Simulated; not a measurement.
## (InP)3(MgS)1 [001] superlattice, started as zinc blende: phonon inputs changed

Which inputs matter for the phonons of (InP)3(MgS)1 [001] superlattice, started as zinc blende, and which break the run?

Method: DFT PBEsol, scalar-relativistic, plane waves, PAW.

The structure was built from a prototype and need not be the compound's stable phase.

### 1. Starting point

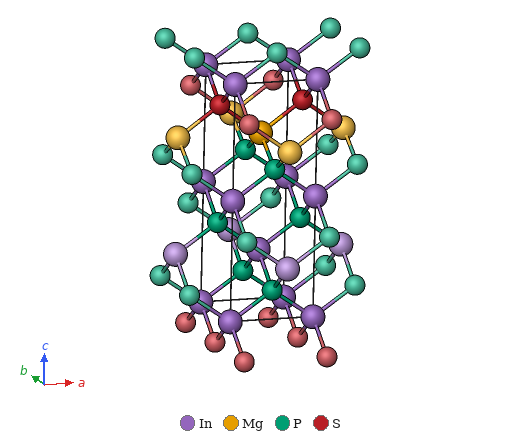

The starting structure, seen slightly off an axis (indium purple, magnesium orange, phosphorus teal, sulfur red). Some periodic images of atoms are drawn too.

Coordinates:

```cif
data_structure
_symmetry_space_group_name_H-M 'Pmm2'
_symmetry_Int_Tables_number 25
_cell_length_a 4.1472
_cell_length_b 4.1770
_cell_length_c 11.5360
_cell_angle_alpha 90.000
_cell_angle_beta 90.000
_cell_angle_gamma 90.000
_cell_volume 199.83
loop_
_atom_site_label
_atom_site_type_symbol
_atom_site_symmetry_multiplicity
_atom_site_Wyckoff_symbol
_atom_site_fract_x
_atom_site_fract_y
_atom_site_fract_z
_atom_site_occupancy
In1 In 1 a 0.00000 0.00000 0.99881 1
In2 In 1 d 0.50000 0.50000 0.25221 1
In3 In 1 a 0.00000 0.00000 0.50700 1
Mg1 Mg 1 d 0.50000 0.50000 0.74325 1
P1 P 1 c 0.50000 0.00000 0.12124 1
P2 P 1 b 0.00000 0.50000 0.37558 1
P3 P 1 c 0.50000 0.00000 0.63063 1
S1 S 1 b 0.00000 0.50000 0.87128 1
```

### 2. Zone-centre response

The cell comes from relaxations at this level that are not shown. The zone centre is the only wavevector solved here; it holds the modes that light can see, as far as symmetry allows. No field response is asked.

Contents of input.yaml:

```yaml
crystal:
  lattice:
    - [2.9324812447, 2.9324812447, 0.0]
    - [-2.9535727125, 2.9535727125, 0.0]
    - [0.0, 0.0, 11.5360332653]
  atoms:
    - { symbol: In, position: [0.0, 0.0, -0.0011912094] }
    - { symbol: In, position: [0.5, 0.5, 0.2522109086] }
    - { symbol: In, position: [0.0, 0.0, 0.50699994] }
    - { symbol: Mg, position: [0.5, 0.5, 0.7432499495] }
    - { symbol: P, position: [0.5, 0.0, 0.1212423225] }
    - { symbol: P, position: [0.0, 0.5, 0.375577336] }
    - { symbol: P, position: [0.5, 0.0, 0.6306271349] }
    - { symbol: S, position: [0.0, 0.5, 0.871283618] }
kpoints:
  mp_grid: { grid: [8, 8, 4] }
hamiltonian:
  xc: pbesol
scf:
  occupations: { method: fixed }
output:
  eigenvalues: true
phonons:
  method: dfpt
```

On the command line:

```
dft run input.yaml --threads 8 --pin off --max-ram 14336MiB --backend cpu --events-out ev --progress --plain --runs-dir out
```

Numbers of over 12 decimals in the logs are rounded to 6 here.

Log:

```text
zone centre: on kpoints.mp_grid the ground state, and the responses unless they are solved on pairs of k-points, stand on 102 of the mesh's 256 k-points, reduced under 2 symmetry operations, with k and −k counted as one. Each operation leaves every solved displacement unchanged or reverses it
Engine: dft, x86_64-unknown-linux-gnu
Pseudopotentials: kind: paw
Pseudopotential: In, paw, valence charge 13, recommended cutoff 420 eV (normal), In.paw
Pseudopotential: Mg, paw, valence charge 10, recommended cutoff 420 eV (normal), Mg.paw
Pseudopotential: P, paw, valence charge 5, recommended cutoff 420 eV (normal), P.paw
Pseudopotential: S, paw, valence charge 6, recommended cutoff 420 eV (normal), S.paw
Functional definition: PBEsol
  exchange = pbesol_x
  correlation = pbesol_c
Crystal: 8 atoms, lattice volume = 199.834 Å³
Basis set: ecut = 420 eV, 3895 PW (Γ), exchange–correlation on 60×60×160 points (8 copies of the dense FFT grid, shifted against one another)
Bands: 43, of which v1, the nominal top of the filled ones, is band 35 counted from 1 (34 counted from 0)
Symmetry: 4 space group operations
k-points: 102 of 256 (irreducible under 2 space group operations, time reversal used)
Non-local potential: In, projectors of the file, l = 0: 2, l = 1: 2, l = 2: 2, l = 3: 2
Non-local potential: Mg, projectors of the file, l = 0: 3, l = 1: 2, l = 2: 1
Non-local potential: P, projectors of the file, l = 0: 2, l = 1: 2, l = 2: 2
Non-local potential: S, projectors of the file, l = 0: 2, l = 1: 2, l = 2: 2
PAW form: soft (Blöchl's): semilocal exchange-correlation on the pseudo side does not see the compensation charge
PAW frozen core: In, regenerated for the run's functional, and the local potential with it (the file was generated under x = pbe(κ = 0.804, μ = 0.219515), c = pbe(β = 0.066725))
PAW frozen core: Mg, regenerated for the run's functional, and the local potential with it (the file was generated under x = pbe(κ = 0.804, μ = 0.219515), c = pbe(β = 0.066725))
PAW frozen core: P, regenerated for the run's functional, and the local potential with it (the file was generated under x = pbe(κ = 0.804, μ = 0.219515), c = pbe(β = 0.066725))
PAW frozen core: S, regenerated for the run's functional, and the local potential with it (the file was generated under x = pbe(κ = 0.804, μ = 0.219515), c = pbe(β = 0.066725))
PAW one-centre angular grid: In, 590 points (default); XC on 64 Gauss nodes
PAW one-centre angular grid: Mg, 110 points (default); XC on 64 Gauss nodes
PAW one-centre angular grid: P, 110 points (default); XC on 64 Gauss nodes
PAW one-centre angular grid: S, 110 points (default); XC on 64 Gauss nodes
Initial density: superposition of atomic densities (neutral atoms: chi_scale 0, normalization atom), corrected by the library's trained network
Initial wavefunctions: pseudopotential atomic-orbital guess
Functional: x = pbesol(κ = 0.804, μ = 0.123457), c = pbesol(β = 0.046)
SCF iter   1: F=—  HF=-21596.576055 eV  |F-HF|=—  |Δ(HF+E_count)|=         —  Δρ=4.96e-3  dr2=8.53e-2  ethr=1.77e-3  ⟨swp⟩=5.7  Hψ=16392  notcnv=0  defer=571
preconditioner: auto → Resta (q_TF=auto, 2.291 Å⁻¹)  ε∞=3.6  [insulator: Δε(μ)=0.379 eV  Ē_g=12.749 eV  n_scr=48 (ndim 8)  ℏωp=20.7 eV  f_vac=0.018  ε∞_Penn≈3.6]
SCF iter   2: F=—  HF=-21596.552759 eV  |F-HF|=—  |Δ(HF+E_count)|=   2.33e-2  Δρ=1.99e-3  dr2=1.31e-2  ethr=1.22e-4  ⟨swp⟩=2.8  Hψ=6448  notcnv=0  defer=612
SCF iter   3: F=—  HF=-21596.549746 eV  |F-HF|=—  |Δ(HF+E_count)|=   3.01e-3  Δρ=5.31e-4  dr2=1.48e-3  ethr=1.88e-5  ⟨swp⟩=3.5  Hψ=7478  notcnv=0  defer=612
SCF iter   4: F=—  HF=-21596.549767 eV  |F-HF|=—  |Δ(HF+E_count)|=   2.07e-5  Δρ=2.63e-4  dr2=2.58e-4  ethr=2.11e-6  ⟨swp⟩=2.3  Hψ=5142  notcnv=0  defer=612
SCF iter   5: F=—  HF=-21596.549876 eV  |F-HF|=—  |Δ(HF+E_count)|=   1.10e-4  Δρ=7.01e-5  dr2=1.75e-5  ethr=3.69e-7  ⟨swp⟩=2.0  Hψ=5700  notcnv=0  defer=606
SCF iter   6: F=—  HF=-21596.549885 eV  |F-HF|=—  |Δ(HF+E_count)|=   8.85e-6  Δρ=2.12e-5  dr2=1.26e-6  ethr=2.49e-8  ⟨swp⟩=2.2  Hψ=7313  notcnv=0  defer=605
SCF iter   7: F=—  HF=-21596.549886 eV  |F-HF|=—  |Δ(HF+E_count)|=   8.55e-7  Δρ=5.01e-6  dr2=6.56e-8  ethr=1.81e-9  ⟨swp⟩=2.2  Hψ=7578  notcnv=0  defer=584
SCF iter   8: F=—  HF=-21596.549886 eV  |F-HF|=—  |Δ(HF+E_count)|=   7.11e-8  Δρ=1.59e-6  dr2=1.32e-8  ethr=9.37e-11  ⟨swp⟩=2.9  Hψ=7654  notcnv=0  defer=582
SCF iter   9: F=—  HF=-21596.549886 eV  |F-HF|=—  |Δ(HF+E_count)|=   1.14e-9  Δρ=5.08e-7  dr2=9.20e-10  ethr=1.88e-11  ⟨swp⟩=2.5  Hψ=5715  notcnv=0  defer=580
SCF iter  10: F=-21596.549886 eV  HF=-21596.549886 eV  |F-HF|=1.09e-11  |Δ(HF+E_count)|=  3.93e-10  Δρ=1.53e-7  dr2=7.64e-11  ethr=1.00e-12  ⟨swp⟩=19.3  Hψ=34442  notcnv=0
SCF 1 converged in 10 iterations: F = -21596.549886 eV  dr2 = 7.64e-11
  greatest PAW one-centre occupation: 1.000 electrons in one spin orbital (limit 2), on the Mg atom at site 3 (counted from 0), in its partial waves of l = 0
DFPT response loops at Γ: preconditioner auto → Resta (q_TF=auto, 2.291 Å⁻¹)  ε∞=11.9 (no band partly filled); β = 1.00, the filter's whole step (`scf.mixing.beta` (0.50) is not read by the response loops at its default; to damp them type it under 1.00, their step now; it binds the ground state too); Broyden in place of MSR1
SCF converged after 10 iterations
Free energy (F): -21596.549886 eV
Harris-Foulkes:  -21596.549886 eV  (|F-HF|=1.09e-11)
Internal energy: -21596.549886 eV  (E = F + TS)
E sigma→0 (E₀):  -21596.549886 eV
Fermi energy:    6.250730 eV
--- Per-component energies (eV) ---
  E_band       = -543.944305
  E_kinetic    = 1122.354051
  E_local      = -6130.558966  (includes V_loc(G=0)·N_el)
  E_nonlocal   = 1333.710345
  E_hartree    = 2351.137837
  E_xc         = -946.763998
  E_vxc        = -604.560173  (∫ρ·V_xc dr)
  E_paw        = -14782.691155  (= ΣΔE_a)
  E_vpaw       = -967.165142  (= ΣTr[D̂ρ^β])
  E_aug_tail   = 0.000087  (compensation charges beyond the density's cutoff)
  E_ewald      = -4544.704893
  E_core_change = 0.966807  (= ΣΔE_core)
  E_smearing   = -0.000000  (= −TS)
  E_closure    = -0.000000  (closes the sum)
  Σ components = -21596.549886   (vs F -21596.549886, Δ=0.00e0)
--- Band table (eV; the first three rows and the last of 102) ---
  k-point 0: bands = [... 31 lower, 5.0561, 5.8199, 6.0064, 6.2507, 6.6716, 7.7713, 8.2335, 8.8537, ... 4 higher]
  k-point 1: bands = [... 31 lower, 5.1427, 5.3148, 5.9520, 6.1894, 7.1646, 7.8173, 8.2037, 8.5691, ... 4 higher]
  k-point 2: bands = [... 31 lower, 5.1180, 5.2314, 5.8896, 6.1206, 7.6801, 7.7553, 8.2146, 8.3829, ... 4 higher]
  k-point 101: bands = [... 31 lower, 3.6591, 3.8617, 4.3048, 4.5093, 8.3876, 8.6855, 8.7908, 8.9024, ... 4 higher]
--- Phonons (Γ-DFPT): 16 representative perturbations + reference, on 102 of 256 k-points (Σ response iterations 49) ---
  k mesh reduced under 2 symmetry operations, with k and −k counted as one. Each operation leaves every solved displacement unchanged or reverses it
  ASR residual: 1.689e-4 → 0.000e0 eV/Å²; symmetrization residual: 1.048e-5 eV/Å²
  ASR residual per site (eV/Å²): 2.08e-5 2.49e-5 4.65e-5 1.69e-4 2.52e-5 3.32e-5 9.12e-5 6.33e-5
  Γ frequencies (cm⁻¹): 0.00 0.00 0.00 52.83 55.09 57.98 65.12 83.11 86.15 105.46 136.55 221.33 245.77 268.55 277.90 284.36 290.08 302.78 308.67 322.39 328.71 335.18 344.45 402.62
  non-analytic LO–TO correction: not included (Born effective charges unavailable; polar crystals: no LO–TO splitting at Γ)
```

Wall time 5.2 min (8 threads of Intel Xeon Platinum 8488C (Sapphire Rapids), shared host); peak memory 3.3 GiB; 32 min of CPU time.

Numbers from this step:

| Property | Result |
| --- | --- |
| gap on the k-mesh | 0.4208 eV |
| volume per atom | 24.98 Å³ |
| sum-rule residual before enforcement | 1.69e-4 eV/Å² |
| point group | mm2 |
| highest optical mode at the zone centre (no LO-TO term) | 402.6 cm⁻¹ |
| lowest optical zone-centre mode | 52.83 cm⁻¹ |

Without the LO-TO term. Patterns of degenerate modes are one choice out of their space. Modes at Γ, with each element's share of the kinetic energy:

```csv
mode,frequency (cm⁻¹),symmetry,In %,Mg %,P %,S %
1,0.0,acoustic,70,5,19,6
2,0.0,acoustic,70,5,19,6
3,0.0,acoustic,70,5,19,6
4,52.8,B2,86,0,11,4
5,55.1,B1,82,0,17,1
6,58.0,B2,86,1,8,5
7,65.1,B1,83,1,15,1
8,83.1,B1,12,44,2,41
9,86.2,B2,13,39,48,0
10,105.5,A1,82,0,13,5
11,136.6,A1,75,7,10,8
12,221.3,A1,37,32,13,19
13,245.8,B2,17,0,10,73
14,268.6,B1,0,49,0,50
15,277.9,B2,16,0,81,3
16,284.4,A1,9,16,23,52
17,290.1,B2,13,0,79,8
18,302.8,A1,13,3,80,5
19,308.7,B1,19,0,81,0
20,322.4,A1,11,0,86,3
21,328.7,B1,17,0,83,0
22,335.2,B1,16,0,84,0
23,344.4,A1,4,36,57,3
24,402.6,B2,0,55,45,0
```

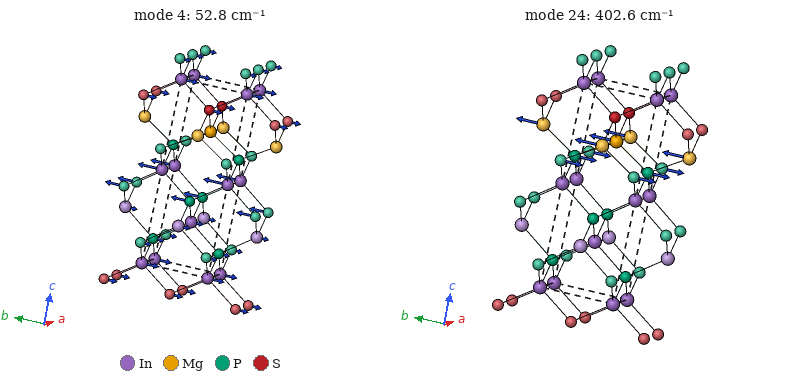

Displacement patterns of modes 4 and 24 at Γ; arrows are exaggerated. Some periodic images of atoms are drawn too.

Before it was imposed, the acoustic sum rule was missed by 1.7e-4 eV/Å². Small misses are needed for a sound result but don't prove that mesh and cutoff are converged. The lowest optical mode is real, 52.8 cm⁻¹.

### 3. Test: a typed displacement of 0.3 Å

The change under test: a typed displacement of 0.3 Å. A short step drowns in force noise and a long one picks up anharmonic terms. Against the base run the input also has finite displacements, to which this key belongs, in place of linear response, in the unit cell and a cap on SCF iterations.

Changes to input.yaml since step 2:

```diff
@@ -20,2 +20,3 @@
   occupations: { method: fixed }
+  max_iter: 90
 output:
@@ -23,2 +24,4 @@
 phonons:
-  method: dfpt
+  method: fd
+  supercell: [1, 1, 1]
+  amplitude: 0.3
```

Log:

```text
Engine: dft, x86_64-unknown-linux-gnu
Pseudopotentials: kind: paw
Pseudopotential: In, paw, valence charge 13, recommended cutoff 420 eV (normal), In.paw
Pseudopotential: Mg, paw, valence charge 10, recommended cutoff 420 eV (normal), Mg.paw
Pseudopotential: P, paw, valence charge 5, recommended cutoff 420 eV (normal), P.paw
Pseudopotential: S, paw, valence charge 6, recommended cutoff 420 eV (normal), S.paw
Functional definition: PBEsol
  exchange = pbesol_x
  correlation = pbesol_c
Crystal: 8 atoms, lattice volume = 199.834 Å³
Basis set: ecut = 420 eV, 3895 PW (Γ), exchange–correlation on 60×60×160 points (8 copies of the dense FFT grid, shifted against one another)
Bands: 43, of which v1, the nominal top of the filled ones, is band 35 counted from 1 (34 counted from 0)
Symmetry: 4 space group operations
k-points: 75 of 256 (time reversal used)
Non-local potential: In, projectors of the file, l = 0: 2, l = 1: 2, l = 2: 2, l = 3: 2
Non-local potential: Mg, projectors of the file, l = 0: 3, l = 1: 2, l = 2: 1
Non-local potential: P, projectors of the file, l = 0: 2, l = 1: 2, l = 2: 2
Non-local potential: S, projectors of the file, l = 0: 2, l = 1: 2, l = 2: 2
PAW form: soft (Blöchl's): semilocal exchange-correlation on the pseudo side does not see the compensation charge
PAW frozen core: In, regenerated for the run's functional, and the local potential with it (the file was generated under x = pbe(κ = 0.804, μ = 0.219515), c = pbe(β = 0.066725))
PAW frozen core: Mg, regenerated for the run's functional, and the local potential with it (the file was generated under x = pbe(κ = 0.804, μ = 0.219515), c = pbe(β = 0.066725))
PAW frozen core: P, regenerated for the run's functional, and the local potential with it (the file was generated under x = pbe(κ = 0.804, μ = 0.219515), c = pbe(β = 0.066725))
PAW frozen core: S, regenerated for the run's functional, and the local potential with it (the file was generated under x = pbe(κ = 0.804, μ = 0.219515), c = pbe(β = 0.066725))
PAW one-centre angular grid: In, 590 points (default); XC on 64 Gauss nodes
PAW one-centre angular grid: Mg, 110 points (default); XC on 64 Gauss nodes
PAW one-centre angular grid: P, 110 points (default); XC on 64 Gauss nodes
PAW one-centre angular grid: S, 110 points (default); XC on 64 Gauss nodes
Initial density: superposition of atomic densities (neutral atoms: chi_scale 0, normalization atom), corrected by the library's trained network
Initial wavefunctions: pseudopotential atomic-orbital guess
Functional: x = pbesol(κ = 0.804, μ = 0.123457), c = pbesol(β = 0.046)
SCF iter   1: F=—  HF=-21596.576264 eV  |F-HF|=—  |Δ(HF+E_count)|=         —  Δρ=4.96e-3  dr2=8.52e-2  ethr=1.77e-3  ⟨swp⟩=5.7  Hψ=12075  notcnv=0  defer=413
preconditioner: auto → Resta (q_TF=auto, 2.291 Å⁻¹)  ε∞=3.6  [insulator: Δε(μ)=0.379 eV  Ē_g=12.749 eV  n_scr=48 (ndim 8)  ℏωp=20.7 eV  f_vac=0.018  ε∞_Penn≈3.6]
SCF iter   2: F=—  HF=-21596.552770 eV  |F-HF|=—  |Δ(HF+E_count)|=   2.35e-2  Δρ=1.99e-3  dr2=1.31e-2  ethr=1.22e-4  ⟨swp⟩=2.7  Hψ=4732  notcnv=0  defer=450
SCF iter   3: F=—  HF=-21596.549743 eV  |F-HF|=—  |Δ(HF+E_count)|=   3.03e-3  Δρ=5.30e-4  dr2=1.47e-3  ethr=1.88e-5  ⟨swp⟩=3.3  Hψ=5367  notcnv=0  defer=450
SCF iter   4: F=—  HF=-21596.549764 eV  |F-HF|=—  |Δ(HF+E_count)|=   2.09e-5  Δρ=2.62e-4  dr2=2.60e-4  ethr=2.11e-6  ⟨swp⟩=2.3  Hψ=3790  notcnv=0  defer=449
SCF iter   5: F=—  HF=-21596.549873 eV  |F-HF|=—  |Δ(HF+E_count)|=   1.08e-4  Δρ=7.04e-5  dr2=1.78e-5  ethr=3.71e-7  ⟨swp⟩=2.0  Hψ=4189  notcnv=0  defer=448
SCF iter   6: F=—  HF=-21596.549887 eV  |F-HF|=—  |Δ(HF+E_count)|=   1.41e-5  Δρ=2.12e-5  dr2=1.25e-6  ethr=2.55e-8  ⟨swp⟩=2.3  Hψ=5387  notcnv=0  defer=445
SCF iter   7: F=—  HF=-21596.549886 eV  |F-HF|=—  |Δ(HF+E_count)|=   8.37e-7  Δρ=5.04e-6  dr2=6.50e-8  ethr=1.79e-9  ⟨swp⟩=2.2  Hψ=5548  notcnv=0  defer=436
SCF iter   8: F=—  HF=-21596.549886 eV  |F-HF|=—  |Δ(HF+E_count)|=   7.10e-8  Δρ=1.58e-6  dr2=1.30e-8  ethr=9.29e-11  ⟨swp⟩=2.9  Hψ=5589  notcnv=0  defer=436
SCF iter   9: F=-21596.549886 eV  HF=-21596.549886 eV  |F-HF|=3.64e-12  |Δ(HF+E_count)|=   1.12e-9  Δρ=5.08e-7  dr2=9.13e-10  ethr=1.43e-12  ⟨swp⟩=14.7  Hψ=20887  notcnv=0
SCF 1 converged in 9 iterations: F = -21596.549886 eV  dr2 = 9.13e-10
[...]
WARN: the harmonic batch is taken at displacements of 0.0375 Å and a dr2 threshold of 1.0e-9 eV from here on, in place of the typed 0.3 Å and 1.0e-9 eV, a step that its levels, its solves or its constants may not bear out (scf.occupations.method, Limitations)
[...]
SCF 2 converged in 9 iterations: F = -21596.549886 eV  dr2 = 9.13e-10
Symmetry: 1 space group operations
k-points: 132 of 256 (time reversal used)
[...]
SCF 3 converged in 9 iterations: F = -21596.544044 eV  dr2 = 3.47e-11
[...]
SCF 4 converged in 9 iterations: F = -21596.544057 eV  dr2 = 3.56e-11
[...]
SCF 5 converged in 9 iterations: F = -21596.544132 eV  dr2 = 7.38e-11
[...]
SCF 6 converged in 9 iterations: F = -21596.544189 eV  dr2 = 6.39e-11
[...]
SCF 7 converged in 9 iterations: F = -21596.543376 eV  dr2 = 1.45e-11
[...]
SCF 8 converged in 9 iterations: F = -21596.543313 eV  dr2 = 1.26e-11
[...]
SCF 9 converged in 9 iterations: F = -21596.545516 eV  dr2 = 8.94e-12
[...]
SCF 10 converged in 9 iterations: F = -21596.545577 eV  dr2 = 8.17e-12
[...]
SCF 11 converged in 9 iterations: F = -21596.543242 eV  dr2 = 1.63e-11
[...]
SCF 12 converged in 9 iterations: F = -21596.543193 eV  dr2 = 1.43e-11
[...]
SCF 13 converged in 9 iterations: F = -21596.543565 eV  dr2 = 1.66e-11
[...]
```

It took 4 min on 8 threads; peak memory 1.3 GiB.

The run was cut off at the time limit after its SCF cycle had converged; no result of it is taken.

The program's message: “Warning: RAYON”

The fault put into the input: a displacement far too long.

### 4. Outcome

```yaml
highest_optical_mode_at_the_zone_centre_no_lo_to_term_base: 403 cm⁻¹
lowest_optical_zone_centre_mode_base: 52.8 cm⁻¹
```

In words: With a typed displacement of 0.3 Å the run was stopped at its time limit after 242 s, which says nothing on the setting. The starting cell was built on a prototype and not taken from a measurement, so the phase need not exist. These are harmonic frequencies at zero temperature: anharmonic shifts, linewidths and thermal expansion are left out.

[Logs are printed without paths, hosts, clocks, repeated set-up lines and the standing remarks that a program may print on its own settings, such as how far it seeks lower states.]

[Hosts, paths, dates, database ids (printed as entryN), source tags and the programs' standing remarks are cut or masked in the printed files.]
